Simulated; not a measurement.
# PbS (model cell, started as wurtzite): the cell at rest

Aim: bring PbS (model cell, started as wurtzite) to small forces and stress, as phonons need.

Program: an electronic-structure code. Level of theory: DFT PBEsol, scalar-relativistic, plane waves, PAW; PAW set soft_1. Results are calculated unless marked as measured.

The structure was built from a prototype and need not be the compound's stable phase.

### Step 1. Starting point

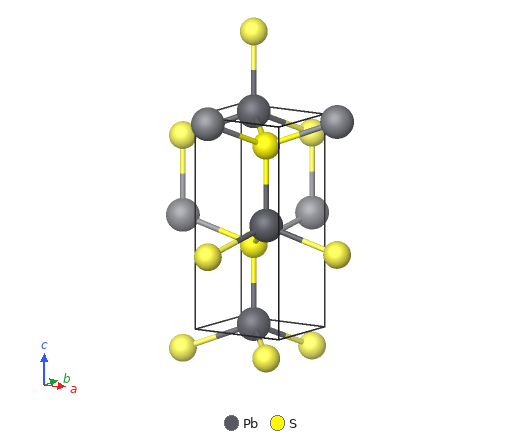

The cell as given, slightly off an axis (lead dark grey, sulfur yellow). Some periodic images of atoms are drawn too.

Coordinates:

```cif
data_structure
_symmetry_space_group_name_H-M 'P 1'
_symmetry_Int_Tables_number 1
_cell_length_a 4.6511
_cell_length_b 4.6511
_cell_length_c 7.5952
_cell_angle_alpha 90.000
_cell_angle_beta 90.000
_cell_angle_gamma 120.000
_cell_volume 142.29
loop_
_atom_site_label
_atom_site_type_symbol
_atom_site_fract_x
_atom_site_fract_y
_atom_site_fract_z
_atom_site_occupancy
Pb1 Pb 0.33333 0.66667 0.00000 1
Pb2 Pb 0.66667 0.33333 0.50000 1
S3 S 0.33333 0.66667 0.37500 1
S4 S 0.66667 0.33333 0.87500 1
```

### Step 2. A coarse first look

First a cheap look: the gap decides the mesh and the occupations, the pressure tells how far the cell has to move.

Contents of input.yaml:

```yaml
crystal:
  lattice:
    - [4.65109, 0.0, 0.0]
    - [-2.32555, 4.02796, 0.0]
    - [0.0, 0.0, 7.59523]
  atoms:
    - { symbol: Pb, position: [0.333333, 0.666667, 0.0] }
    - { symbol: Pb, position: [0.666667, 0.333333, 0.5] }
    - { symbol: S, position: [0.333333, 0.666667, 0.375] }
    - { symbol: S, position: [0.666667, 0.333333, 0.875] }
kpoints:
  mp_grid: { grid: [6, 6, 4] }
hamiltonian:
  xc: pbesol
  pseudopotentials: { kind: paw, paw: { folder: soft_1 }, xc_functional: pbe }
scf:
  occupations: { method: gaussian, width: 0.1 }
output:
  forces: true
  stress: true
  eigenvalues: true
```

Run with:

```console
> dft run input.yaml --threads 4 --pin off --max-ram 10240MiB --backend cpu --events-out ev --progress --plain --runs-dir out
```

Numbers of over 12 decimals in the logs are rounded to 6 here.

The program printed:

```text
[...]
P = ⅓ Tr σ = -1.0455 GPa (-10.455 kbar)
--- Band table (eV; the first three rows and the last of 21) ---
  k-point 0: bands = [... 16 lower, 2.7559, 3.0227, 3.0614, 3.0614, 7.2259, 7.2259, 7.4301, 8.2274]
  k-point 1: bands = [... 16 lower, 2.8792, 2.9708, 2.9708, 3.1342, 7.1187, 7.3539, 7.3539, 8.0104]
  k-point 2: bands = [... 16 lower, 2.7683, 2.7683, 3.1185, 3.1185, 7.2247, 7.2247, 7.6803, 7.6803]
  k-point 20: bands = [... 16 lower, 2.2810, 2.2810, 4.1080, 4.1080, 7.3710, 7.3710, 7.9725, 7.9725]
[key lines of the parts left out:]
SCF converged after 8 iterations
Free energy (F): -25285.418682 eV
Fermi energy:    5.648459 eV
```

Wall time 2.4 s (4 threads of Intel Xeon Platinum 8488C (Sapphire Rapids), shared host); peak memory 0.45 GiB.

This step gave:

* pressure: -1.045 GPa
* gap on the k-mesh: 1.804 eV
* volume per atom: 35.57 Å³
* direct gap on mesh: 2.146 eV

The coarse mesh shows a gap of 1.80 eV and a pressure of -1.0 GPa.

### Step 3. Relaxation

The cell and atoms are relaxed, since residual forces and stress would shift the frequencies.

Edit input.yaml of step 2 so:

```diff
@@ -16,3 +16,3 @@
 scf:
-  occupations: { method: gaussian, width: 0.1 }
+  occupations: { method: gaussian, width: 0.02 }
 output:
@@ -21 +21,6 @@
   eigenvalues: true
+relax:
+  adjacent_minimum: "off"
+  f_tol: 0.005
+  max_steps: 80
+  cell: { stress_tol: 0.05 }
```

The program printed:

```text
[...]
Crystal: 4 atoms, lattice volume = 142.292 Å³
Basis set: ecut = 420 eV, 2779 PW (Γ), exchange–correlation on 64×64×108 points (8 copies of the dense FFT grid, shifted against one another)
Bands: 24, of which v1, the nominal top of the filled ones, is band 20 counted from 1 (19 counted from 0)
Symmetry: 12 space group operations
[...]
k-points: 21 of 144 (time reversal used)
[...]
SCF iter   1: F=—  HF=-25286.102311 eV  |F-HF|=—  |Δ(HF+E_count)|=         —  Δρ=2.72e-2  dr2=2.65e0  ethr=3.10e-3  ⟨swp⟩=7.5  Hψ=2650  notcnv=0
[...]
SCF iter   8: F=-25285.418682 eV  HF=-25285.418682 eV  |F-HF|=3.11e-8  |Δ(HF+E_count)|=   1.21e-6  Δρ=2.48e-6  dr2=1.40e-8  ethr=2.50e-10  ⟨swp⟩=7.6  Hψ=2519  notcnv=0
SCF 1 converged in 8 iterations: F = -25285.418682 eV  dr2 = 1.40e-8
[...]
relax step   1: F+E_penalty+E_count = -25285.41868208 eV  Δ(F+E_penalty+E_count) = +0.000e0 eV  max|allowed force component| = 1.722e-2 eV/Å  Δτ_max = 0.0000 Å  P = -1.045 GPa  Ω = 142.292 Å³  (8 SCF iters, dr2 threshold 1.00e-7 eV, accepted)
Crystal: 4 atoms, lattice volume = 136.431 Å³
Basis set: ecut = 420 eV, 2683 PW (Γ), exchange–correlation on 64×64×108 points (8 copies of the dense FFT grid, shifted against one another)
[...]
iter 1 solved again at ethr=5.43e-6 eV; its pass at ethr=3.10e-3 eV (dr2=2.17e-3 eV) is discarded
[...]
SCF iter   6: F=-25285.438543 eV  HF=-25285.438543 eV  |F-HF|=1.06e-7  |Δ(HF+E_count)|=   1.28e-6  Δρ=3.86e-6  dr2=2.95e-8  ethr=1.00e-9  ⟨swp⟩=7.0  Hψ=2498  notcnv=0
SCF 2 converged in 6 iterations: F = -25285.438543 eV  dr2 = 2.95e-8
relax step   2: F+E_penalty+E_count = -25285.43854349 eV  Δ(F+E_penalty+E_count) = -1.986e-2 eV  max|allowed force component| = 5.550e-3 eV/Å  Δτ_max = 0.0093 Å  P = +0.534 GPa  Ω = 136.431 Å³  energy of the carried Pulay correction = +6.577e-4 eV  (6 SCF iters, dr2 threshold 4.00e-7 eV, accepted)
Crystal: 4 atoms, lattice volume = 136.914 Å³
Basis set: ecut = 420 eV, 2671 PW (Γ), exchange–correlation on 64×64×108 points (8 copies of the dense FFT grid, shifted against one another)
[...]
SCF iter   5: F=-25285.454612 eV  HF=-25285.454612 eV  |F-HF|=2.28e-8  |Δ(HF+E_count)|=   1.49e-6  Δρ=6.61e-6  dr2=1.28e-7  ethr=1.00e-9  ⟨swp⟩=7.2  Hψ=2536  notcnv=0
SCF 3 converged in 5 iterations: F = -25285.454612 eV  dr2 = 1.28e-7
relax step   3: F+E_penalty+E_count = -25285.45461204 eV  Δ(F+E_penalty+E_count) = -1.607e-2 eV  max|allowed force component| = 8.862e-3 eV/Å  Δτ_max = 0.0198 Å  P = +0.312 GPa  Ω = 136.914 Å³  energy of the carried Pulay correction = +6.024e-4 eV  (5 SCF iters, dr2 threshold 4.00e-7 eV, accepted)
[... from here on, the SCF cycles and remarks between the steps are left out ...]
relax step   4: F+E_penalty+E_count = -25285.49877084 eV  Δ(F+E_penalty+E_count) = -4.416e-2 eV  max|allowed force component| = 2.607e-2 eV/Å  Δτ_max = 0.0428 Å  P = +0.447 GPa  Ω = 135.338 Å³  energy of the carried Pulay correction = +7.834e-4 eV  (5 SCF iters, dr2 threshold 4.00e-7 eV, accepted)
relax step   5: F+E_penalty+E_count = -25285.59430683 eV  Δ(F+E_penalty+E_count) = -9.554e-2 eV  max|allowed force component| = 1.664e-1 eV/Å  Δτ_max = 0.0603 Å  P = +0.062 GPa  Ω = 134.075 Å³  energy of the carried Pulay correction = +9.300e-4 eV  (6 SCF iters, dr2 threshold 4.00e-7 eV, accepted)
relax step   6: F+E_penalty+E_count = -25285.67942458 eV  Δ(F+E_penalty+E_count) = -8.512e-2 eV  max|allowed force component| = 2.746e-1 eV/Å  Δτ_max = 0.0644 Å  P = +0.500 GPa  Ω = 130.019 Å³  energy of the carried Pulay correction = +1.410e-3 eV  (6 SCF iters, dr2 threshold 4.00e-7 eV, accepted)
relax step   7: F+E_penalty+E_count = -25285.77946259 eV  Δ(F+E_penalty+E_count) = -1.000e-1 eV  max|allowed force component| = 1.921e-1 eV/Å  Δτ_max = 0.1339 Å  P = +0.140 GPa  Ω = 127.120 Å³  energy of the carried Pulay correction = +1.761e-3 eV  (6 SCF iters, dr2 threshold 4.00e-7 eV, accepted)
relax step   8: F+E_penalty+E_count = -25285.64154201 eV  Δ(F+E_penalty+E_count) = +1.379e-1 eV  max|allowed force component| = 5.354e-2 eV/Å  Δτ_max = 0.0991 Å  P = -3.449 GPa  Ω = 138.011 Å³  energy of the carried Pulay correction = +4.777e-4 eV  (7 SCF iters, dr2 threshold 4.00e-7 eV, rejected (line search))
relax step   9: F+E_penalty+E_count = -25285.80594515 eV  Δ(F+E_penalty+E_count) = -2.648e-2 eV  max|allowed force component| = 4.290e-2 eV/Å  Δτ_max = 0.0785 Å  P = +0.005 GPa  Ω = 126.013 Å³  energy of the carried Pulay correction = +1.898e-3 eV  (9 SCF iters, accepted)
relax step  10: F+E_penalty+E_count = -25285.80991328 eV  Δ(F+E_penalty+E_count) = -3.968e-3 eV  max|allowed force component| = 6.939e-3 eV/Å  Δτ_max = 0.0533 Å  P = +0.003 GPa  Ω = 125.688 Å³  energy of the carried Pulay correction = +1.938e-3 eV  (6 SCF iters, dr2 threshold 1.15e-7 eV, accepted)
relax step  11: F+E_penalty+E_count = -25285.81004269 eV  Δ(F+E_penalty+E_count) = -1.294e-4 eV  max|allowed force component| = 1.288e-3 eV/Å  Δτ_max = 0.0100 Å  P = +0.000 GPa  Ω = 125.683 Å³  energy of the carried Pulay correction = +1.939e-3 eV  (6 SCF iters, dr2 threshold 3.01e-9 eV, accepted)
Basis set: ecut = 420 eV, 2461 PW (Γ), exchange–correlation on 72×72×80 points (8 copies of the dense FFT grid, shifted against one another)
[...]
SCF iter   5: F=-25285.810013 eV  HF=-25285.810013 eV  |F-HF|=1.46e-11  |Δ(HF+E_count)|=  1.53e-10  Δρ=1.04e-7  dr2=4.84e-12  ethr=1.00e-12  ⟨swp⟩=4.8  Hψ=1709  notcnv=0
SCF 12 converged in 5 iterations: F = -25285.810013 eV  dr2 = 4.84e-12
relax step  12: F+E_penalty+E_count = -25285.81001340 eV  Δ(F+E_penalty+E_count) = +2.929e-5 eV  max|allowed force component| = 1.285e-3 eV/Å  Δτ_max = 0.0000 Å  P = -0.003 GPa  Ω = 125.683 Å³  stress off target by 1.58e-2 GPa  SCF on the basis re-selected at this cell (its energy is not comparable with the rows above)  (5 SCF iters)
basis re-selected at this cell: Δ(F+E_penalty+E_count) = +2.929e-5 eV, ΔP = -0.003 GPa vs the last step (what re-selecting the basis moved, of the pressure what is left beyond the Pulay correction that the steps carried, after the strain that the cell walked since its last selection, with what the two solves' SCF thresholds leave and, on support functions, any second-order correction that the steps lacked; it is no measure of the basis error at this ecutwfc). The dense FFT grid was sized anew with the basis: this SCF ran on 36×36×40 points, the steps before it on 32×32×54, so part of this shift can come from that change (see relax.cell in the input reference). [rest of the remark cut]
SCF converged after 5 iterations
Free energy (F): -25285.810013 eV
[...]
Internal energy: -25285.810013 eV  (E = F + TS)
E sigma→0 (E₀):  -25285.810013 eV
Fermi energy:    6.861022 eV
[...]
--- Forces (eV/Å), atoms counted from 1 ---
  atom   1  Pb     0.00000000     0.00000000    -0.00128523
  atom   2  Pb    -0.00000000    -0.00000000    -0.00128523
  atom   3  S      0.00000000     0.00000000     0.00128533
  atom   4  S     -0.00000000    -0.00000000     0.00128533
  max |Σ_I F_I| component: 2.04e-7 eV/Å
--- Stress (GPa, compression-positive) ---
        0.003292      -0.000000      -0.000000
       -0.000000       0.003292       0.000000
       -0.000000       0.000000      -0.015810
  P = ⅓ Tr σ = -0.0031 GPa (-0.031 kbar)
--- Band table (eV; the first three rows and the last of 21) ---
  k-point 0: bands = [... 16 lower, 2.9813, 4.1678, 4.1998, 4.1998, 8.0935, 8.0935, 9.5275, 9.5275]
  k-point 1: bands = [... 16 lower, 3.1545, 4.0267, 4.0267, 4.9973, 8.0924, 8.0924, 9.0870, 9.0870]
  k-point 2: bands = [... 16 lower, 3.5877, 3.5877, 4.8117, 4.8117, 8.4035, 8.4035, 8.4035, 8.4035]
  k-point 20: bands = [... 16 lower, 4.6815, 4.6815, 6.2167, 6.2167, 7.5053, 7.5053, 8.9327, 8.9327]
--- Relaxed structure (11 steps of the walk, 10 accepted, 1 SCFs on fresh bases) ---
  F+E_penalty+E_count = -25285.81001340 eV   max|allowed force component| = 1.285e-3 eV/Å   (the final SCF, on the basis selected at the relaxed cell)
  cell:  # Å, volume = 125.6834 Å³
    - [4.945488, 3.069473317760453e-6, 0]
    - [-2.472746, 4.282916, 0]
    - [0, 0, 5.933745]
  atoms:
    - { symbol: Pb, position: [0.333333, 0.666667, -0.062196] }
    - { symbol: Pb, position: [0.666667, 0.333333, 0.437804] }
    - { symbol: S, position: [0.333333, 0.666667, 0.437196] }
    - { symbol: S, position: [0.666667, 0.333333, 0.937196] }
```

Wall time 15 s (4 threads); peak memory 0.49 GiB.

The steps of the relaxation:

```tsv
step	energy less that of the first step (eV)	largest force component (eV/Å)	pressure (GPa)	volume (Å³)
1	0.0000	0.0172	-1.05	142.29
2	-0.0199	0.0056	0.53	136.43
3	-0.0359	0.0089	0.31	136.91
4	-0.0801	0.0261	0.45	135.34
5	-0.1756	0.1664	0.06	134.07
6	-0.2607	0.2746	0.50	130.02
7	-0.3608	0.1921	0.14	127.12
8	-0.2229	0.0535	-3.45	138.01
9	-0.3873	0.0429	0.00	126.01
10	-0.3912	0.0069	0.00	125.69
11	-0.3914	0.0013	0.00	125.68
12*	-0.3913	0.0013	0.00	125.68
```

Relaxation steps marked * repeat the geometry before them on a plane-wave basis chosen anew for their cell, so energy and pressure can jump there. Relaxation step 8 was tried and not accepted.

Forces are held to the 12 operations that the run works with; a distortion that breaks them can't arise in this run.

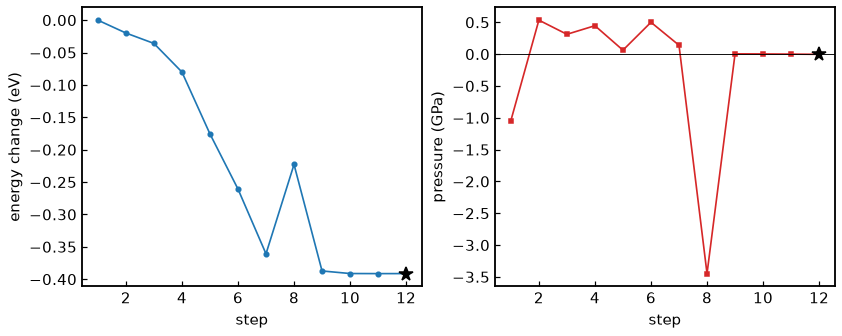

Energy and pressure along the relaxation. Stars mark steps on a basis chosen anew.

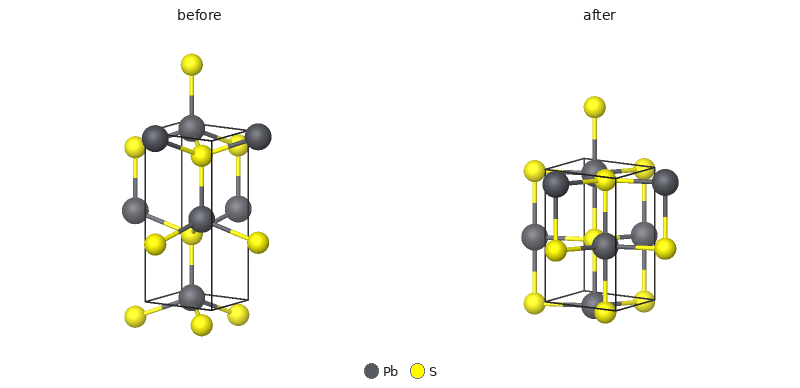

Before and after, at one scale.

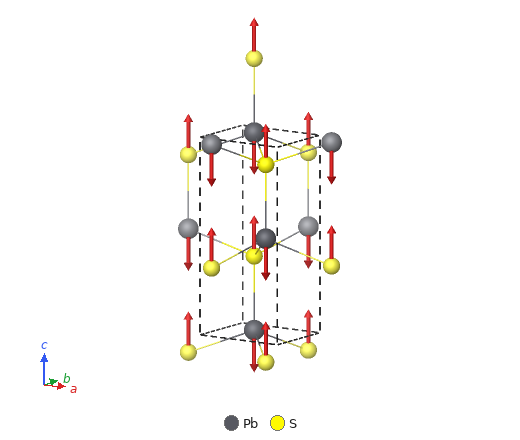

Displacements in the relaxation, exaggerated, measured against the changing cell; the longest in the cell stands for 0.37 Å. Some periodic images of atoms are drawn too.

```tsv
cell as run	before	after	change
a (Å)	4.651	4.945	+6.3 %
b (Å)	4.651	4.945	+6.3 %
c (Å)	7.595	5.934	-21.9 %
volume (Å³/atom)	35.57	31.42	-11.7 %
```

The atoms that moved most (Å, as changes of fractional coordinates times the final cell):

```tsv
atom	dx	dy	dz	length
Pb1	0.000	0.000	-0.369	0.369
S3	0.000	0.000	0.369	0.369
S4	0.000	0.000	0.369	0.369
Pb2	0.000	0.000	-0.369	0.369
```

The relaxed structure:

```xyz
4
Lattice="4.9455 0.0000 0.0000 -2.4727 4.2829 0.0000 0.0000 0.0000 5.9337" Properties=species:S:1:pos:R:3 pbc="T T T"
Pb    0.0000    2.8553   -0.3691
Pb    2.4727    1.4276    2.5978
S     0.0000    2.8553    2.5942
S     2.4727    1.4276    5.5611
```

Numbers from this step:

| Property | Result |
| --- | --- |
| pressure | -0.003075 GPa |
| gap on the k-mesh | 1.289 eV |
| volume per atom | 31.42 Å³ |
| direct gap on mesh | 1.289 eV |

In this step the volume went from 35.57 to 31.42 Å³/atom.

(Continued in part 2 of 2.)

[Logs are printed without paths, hosts, clocks, repeated set-up lines and the standing remarks that a program may print on its own settings, such as how far it seeks lower states.]

[Hosts, paths, dates, database ids (printed as entryN), source tags and the programs' standing remarks are cut or masked in the printed files.]
